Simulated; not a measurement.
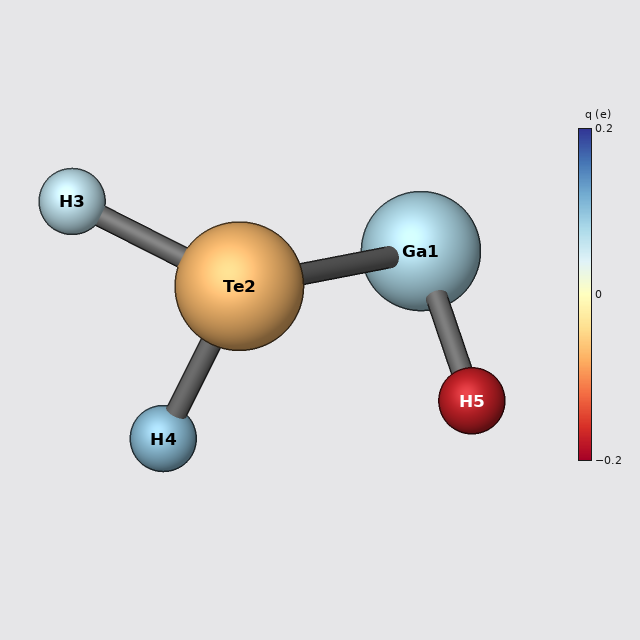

Atoms are coloured by their Mulliken charges. Computed geometry: PBE0-D4/def2-TZVP optimisation. No frequency run is at hand to confirm it as a minimum. Method: RKS PBE0-D4/def2-TZVP, core potentials on Te.

Give the Mulliken charges atom by atom.

```csv
atom,value (e)
Ga1,0.08
Te2,−0.07
H3,0.06
H4,0.10
H5,−0.17
```

Mulliken values depend strongly on the basis set and can even reverse the polarity of a bond.

The PBE0-D4/def2-TZVP run behind this (5 atoms in its input) took 45 s on 2 threads of Arm Neoverse V2. The host was shared, and the program was a development build.
